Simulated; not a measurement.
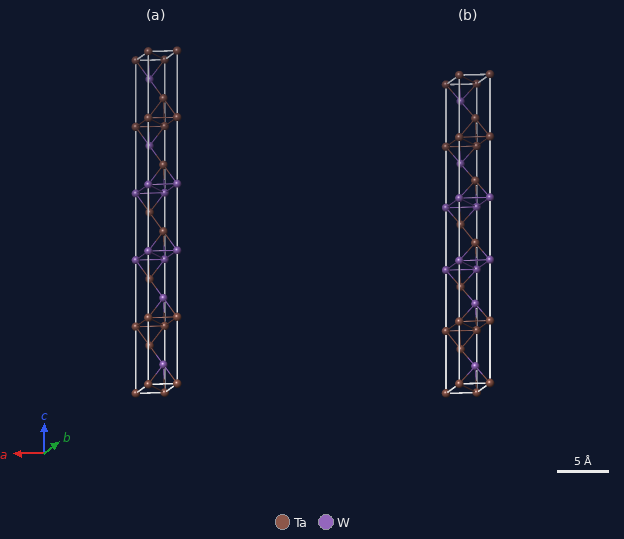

The structure of a crystal of Ta3W2 (a generated structure, set up in R-3m) (coarse preliminary run) before (left) and after (right) a relaxation, at one scale.

A ball-and-stick model of the conventional cell (3 times the calculation's cell), seen from a free direction. Lengths and directions refer to the drawn axes.

All numbers below come from DFT PBE, scalar-relativistic, plane waves, PAW.

The input:
```yaml
crystal:
  lattice:
    - [1.44270241, 0.83294463, 11.77961587]
    - [-1.44270241, 0.83294463, 11.77961587]
    - [0.0, -1.66588925, 11.77961587]
  atoms:
    - { symbol: Ta, position: [0.2, 0.2, 0.2] }
    - { symbol: Ta, position: [0.8, 0.8, 0.8] }
    - { symbol: Ta, position: [0.0, 0.0, 0.0] }
    - { symbol: W, position: [0.4, 0.4, 0.4] }
    - { symbol: W, position: [0.6, 0.6, 0.6] }
basis:
  ecutwfc: 420
kpoints:
  mp_grid: { grid: [6, 6, 6] }
hamiltonian:
  xc: pbe
scf:
  occupations: { method: gaussian, width: 0.1 }
  lower_state_search: "off"
output:
  forces: true
  stress: true
  eigenvalues: true
relax:
  adjacent_minimum: "off"
  f_tol: 0.04
  max_steps: 70
  cell: { stress_tol: 0.4 }
```

Launched with:
```bash
dft run input.yaml --threads 4 --pin off --max-ram 8192MiB --backend cpu --events-out ev --progress --plain --runs-dir out
```

### Describe what moved and what it gained.

The largest moves relative to the cell, 0.055 Å, are those of Ta1 and Ta2. Ta2 goes along −c. By element the largest moves are Ta 0.055 Å, W 0.037 Å. The volume changes by +4.8 %, with a = b 2.885 → 3.067 Å (+6.3 %), c 35.339 → 32.774 Å (−7.3 %). Near-neighbour distances that change, for instance: Ta1–Ta1 2.885 → 3.067 Å, W4–W4 2.885 → 3.067 Å, Ta3–W4 2.885 → 2.784 Å, Ta1–W5 2.885 → 2.798 Å. The space group stays R-3m (No. 166). The energy falls by 0.441 eV per cell of the calculation in 10 accepted moves (12 points after the start). Largest force component: 0.51 eV/Å at the start, 0.0091 eV/Å at the end. The pressure goes from 11.27 to −0.05 GPa. The line search rejected the trial step at point 1 of the run, counted from 0. At 1 point the geometry stayed and the basis and grid were re-selected for the new cell (energy shift of 3.8 meV per cell of the calculation at most each time).

Time and hardware: the PBE cell relaxation behind this (5 atoms in its input) took 20 s on 4 threads of Arm Neoverse V2, with a peak memory of 0.48 GiB. The host was shared, so the time is rough. The program was a development build.
